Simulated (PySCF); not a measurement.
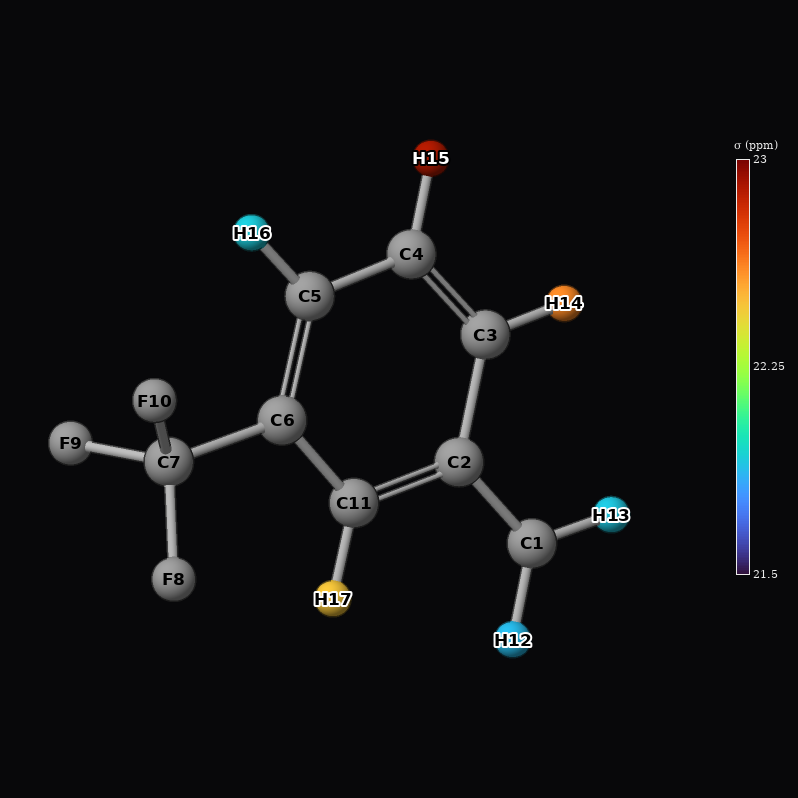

Atoms are coloured by their isotropic NMR shieldings (H only, the others grey). Charge +1, singlet. The geometry was computed by an optimisation with GFN2-xTB. No frequency run is at hand to confirm it as a minimum. Method: GIAO PBE0/pcSseg-1 NMR shielding, non-relativistic, gas phase (PySCF 2.14.0).

Which H atom is the most shielded (lowest chemical shift)?

H15 (22.88 ppm).

Which H atom is the least shielded (highest chemical shift)?

H12 (21.88 ppm).

How wide is the range of H shifts?

1.00 ppm.

List the isotropic NMR shieldings of the H atoms.

```tsv
atom	σ (ppm)
H12	21.88
H13	21.91
H14	22.60
H15	22.88
H16	21.92
H17	22.47
```

Timing: the PBE0/pcSseg-1 NMR shielding run behind this (17 atoms in its input) needed 42 s (wall time) on one thread (processor not recorded).
